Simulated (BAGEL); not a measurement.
# GeSiH4O2 (SMILES [OH][Ge][O][SiH3]): PBE0/def2-SVP (density fitting with cc-pvqz-jkfit)

What is the energy change on altering one bond length of GeSiH4O2 at PBE0/def2-SVP (density fitting with cc-pvqz-jkfit)? 

The calculation is run with BAGEL 1.2.2.

### 1 The system as given

GeSiH4O2 has 8 atoms, charge 0, and is taken as a singlet. As SMILES, `[OH][Ge][O][SiH3]`. The shape is that of a PBE0-D4/def2-TZVP optimisation. This is one conformer, not always the lowest.

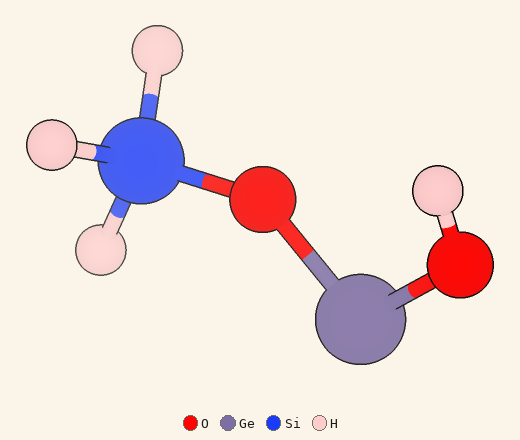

The structure, seen from a chosen angle (oxygen red, germanium purple, silicon blue, hydrogen pink).

### 2 The energy at PBE0/def2-SVP (density fitting with cc-pvqz-jkfit)

job.json

```json
{ "bagel" : [

{
  "title" : "molecule",
  "basis" : "svp",
  "df_basis" : "cc-pvqz-jkfit",
  "angstrom" : true,
  "geometry" : [
    { "atom" : "O", "xyz" : [       1.410100,       2.505300,       0.149500 ] },
    { "atom" : "Ge", "xyz" : [       1.623900,       0.902600,      -0.581400 ] },
    { "atom" : "O", "xyz" : [       0.084300,       0.200200,       0.031000 ] },
    { "atom" : "Si", "xyz" : [      -0.715100,      -1.229100,      -0.056600 ] },
    { "atom" : "H", "xyz" : [       0.587200,       2.577300,       0.646600 ] },
    { "atom" : "H", "xyz" : [      -2.046000,      -1.018000,      -0.682500 ] },
    { "atom" : "H", "xyz" : [       0.048600,      -2.214700,      -0.872700 ] },
    { "atom" : "H", "xyz" : [      -0.900800,      -1.780800,       1.310300 ] }
  ]
},

{
  "title" : "ks",
  "xc_func" : "pbe0"
},

{
  "title" : "print",
  "file" : "orbitals.molden",
  "orbitals" : true
}

]}
```

The run is started by

```bash
$ BAGEL_NUM_THREADS=1 BAGEL job.json > job.out
```

The program printed:

```text
* using 1 threads per process

  ===============================================================
  ===============================================================

  *** Geometry ***

  { "atom" : "O", "xyz" : [      2.664703,      4.734331,      0.282514 ] },
  { "atom" : "Ge", "xyz" : [      3.068726,      1.705667,     -1.098687 ] },
  { "atom" : "O", "xyz" : [      0.159304,      0.378323,      0.058582 ] },
  { "atom" : "Si", "xyz" : [     -1.351343,     -2.322662,     -0.106958 ] },
  { "atom" : "H", "xyz" : [      1.109647,      4.870391,      1.221897 ] },
  { "atom" : "H", "xyz" : [     -3.866380,     -1.923741,     -1.289738 ] },
  { "atom" : "H", "xyz" : [      0.091841,     -4.185176,     -1.649164 ] },
  { "atom" : "H", "xyz" : [     -1.702265,     -3.365224,      2.476108 ] },

  Number of auxiliary basis functions:      782

  Since a DF basis is specified, we compute 2- and 3-index integrals:
    o Being stored without compression. Storage requirement is 0.060 GB

  Number of basis functions:       98
  Number of electrons      :       66

    * METHOD: MOLECULE                             0.80

  *** Kohn-Sham DFT ***

    * Removing 13399 points whose weight is below 1.00e-10
    * Grid points: 105849

  === Nuclear Repulsion ===
   339.7826885601

       - DIIS with orbital gradients will be used.

  === KS iteration (pbe0 / svp) ===
      0      -2428.06075287          0.10905854           0.73
      1      -2190.76607514          0.18731024           0.70
      2      -2303.83682121          0.12470131           0.70
      3      -2433.72278849          0.18029294           0.71
      4      -2501.18727070          0.11626315           0.71
      5      -2421.28648450          0.17138368           0.70
      6      -2419.66917929          0.17912619           0.71
      7      -2416.86920937          0.18148194           0.70
      8      -2401.74072837          0.18544675           0.69
      9      -2511.52933458          0.06580775           0.69
     10      -2509.75301587          0.09137168           0.69
     11      -2518.08375786          0.02329244           0.69
     12      -2517.90610622          0.02612124           0.68
     13      -2518.37695008          0.00805663           0.67
     14      -2518.40606678          0.00227558           0.68
     15      -2518.40804523          0.00147677           0.70
     16      -2518.40935367          0.00006348           0.70
     17      -2518.40935673          0.00001993           0.70
     18      -2518.40935705          0.00000578           0.72
     19      -2518.40935707          0.00000179           0.72
     20      -2518.40935707          0.00000073           0.72
     21      -2518.40935707          0.00000027           0.72
     22      -2518.40935707          0.00000015           0.72
     23      -2518.40935707          0.00000005           0.72
     24      -2518.40935707          0.00000002           0.72
     25      -2518.40935707          0.00000000           0.72
    * SCF iteration converged.

    * Permanent dipole moment:
           (    0.142438,     0.224002,     0.003882) a.u.

    * METHOD: KS                                  18.86

    * METHOD: PRINT                                0.02

  ===============================================================
```

It took 20 s on 1 thread of Arm Neoverse V1, shared host; peak memory 0.55 GiB.

### 3 The distorted shape at the same level

job.json

```json
{ "bagel": [

{
  "title": "molecule",
  "basis": "svp",
  "df_basis": "cc-pvqz-jkfit",
  "angstrom": "true",
  "geometry": [
    { "atom": "O", "xyz": [       2.474780,       2.336426,       0.650201 ] },
    { "atom": "Ge", "xyz": [       2.688580,       0.733726,      -0.080699 ] },
    { "atom": "O", "xyz": [       1.148980,       0.031326,       0.531701 ] },
    { "atom": "Si", "xyz": [       0.349580,      -1.397974,       0.444101 ] },
    { "atom": "H", "xyz": [       1.651880,       2.408426,       1.147301 ] },
    { "atom": "H", "xyz": [      -2.046000,      -1.018000,      -0.682500 ] },
    { "atom": "H", "xyz": [       1.113280,      -2.383574,      -0.371999 ] },
    { "atom": "H", "xyz": [       0.163880,      -1.949674,       1.811001 ] }
  ]
},

{
  "title": "ks",
  "xc_func": "pbe0"
},

{
  "title": "print",
  "file": "orbitals.molden",
  "orbitals": "true"
}

]}
```

The run is started by

```bash
$ BAGEL_NUM_THREADS=1 BAGEL job.json > job.out
```

The program printed:

```text
* using 1 threads per process

  ===============================================================
  ===============================================================

  *** Geometry ***

  { "atom" : "O", "xyz" : [      4.676656,      4.415205,      1.228702 ] },
  { "atom" : "Ge", "xyz" : [      5.080680,      1.386541,     -0.152499 ] },
  { "atom" : "O", "xyz" : [      2.171258,      0.059198,      1.004769 ] },
  { "atom" : "Si", "xyz" : [      0.660610,     -2.641788,      0.839229 ] },
  { "atom" : "H", "xyz" : [      3.121601,      4.551266,      2.168085 ] },
  { "atom" : "H", "xyz" : [     -3.866380,     -1.923741,     -1.289738 ] },
  { "atom" : "H", "xyz" : [      2.103794,     -4.504302,     -0.702976 ] },
  { "atom" : "H", "xyz" : [      0.309688,     -3.684350,      3.422296 ] },

  Number of auxiliary basis functions:      782

  Since a DF basis is specified, we compute 2- and 3-index integrals:
    o Being stored without compression. Storage requirement is 0.060 GB

  Number of basis functions:       98
  Number of electrons      :       66

    * METHOD: MOLECULE                             0.78

  *** Kohn-Sham DFT ***

    * Removing 12655 points whose weight is below 1.00e-10
    * Grid points: 106593

  === Nuclear Repulsion ===
   336.0777374552

       - DIIS with orbital gradients will be used.

  === KS iteration (pbe0 / svp) ===
      0      -2428.63953588          0.10856981           0.72
      1      -2191.92178052          0.18803923           0.68
      2      -2305.49162046          0.12455923           0.70
      3      -2433.15513335          0.19033119           0.70
      4      -2502.91861902          0.11510999           0.70
      5      -2420.12864729          0.18180448           0.71
      6      -2414.68000357          0.18926875           0.71
      7      -2415.45709482          0.18044557           0.72
      8      -2406.73468311          0.21133993           0.71
      9      -2506.61183152          0.07351239           0.71
     10      -2501.90982914          0.11414558           0.71
     11      -2517.60690685          0.03186765           0.71
     12      -2517.75621997          0.02471050           0.71
     13      -2518.11219501          0.01544342           0.71
     14      -2518.28709780          0.00216302           0.70
     15      -2518.28987919          0.00058690           0.70
     16      -2518.29013412          0.00010082           0.71
     17      -2518.29013983          0.00008746           0.70
     18      -2518.29015057          0.00001277           0.70
     19      -2518.29015070          0.00000366           0.70
     20      -2518.29015070          0.00000175           0.71
     21      -2518.29015071          0.00000059           0.71
     22      -2518.29015071          0.00000025           0.70
     23      -2518.29015071          0.00000009           0.71
     24      -2518.29015071          0.00000002           0.71
     25      -2518.29015071          0.00000001           0.70
    * SCF iteration converged.

    * Permanent dipole moment:
           (   -0.728060,     0.229392,    -0.329204) a.u.

    * METHOD: KS                                  18.93

    * METHOD: PRINT                                0.02

  ===============================================================
```

Wall time 20 s (1 thread of Arm Neoverse V1, shared host); peak memory 0.55 GiB.

### 4 What came out

At PBE0/def2-SVP (density fitting with cc-pvqz-jkfit):

```
                                                          quantity           value
                                         first shape: total energy  -2518.40936 Eh
                                        first shape: dipole moment          0.67 D
                                          first shape: HOMO energy        -7.72 eV
                                          first shape: LUMO energy        -1.68 eV
                                        first shape: HOMO–LUMO gap         6.05 eV
                                     distorted shape: total energy  -2518.29015 Eh
                                    distorted shape: dipole moment          2.11 D
                                      distorted shape: HOMO energy        -6.80 eV
                                      distorted shape: LUMO energy        -2.39 eV
                                    distorted shape: HOMO–LUMO gap         4.42 eV
energy change with the Si4–H6 bond stretched from 1.486 to 2.674 Å        3.244 eV
```

With the Si4–H6 bond stretched from 1.486 to 2.674 Å the energy rises by 3.24 eV (75 kcal/mol). The first shape isn't relaxed at this level, so the change isn't measured from a minimum. A restricted reference can't describe the breaking bond well at this length.
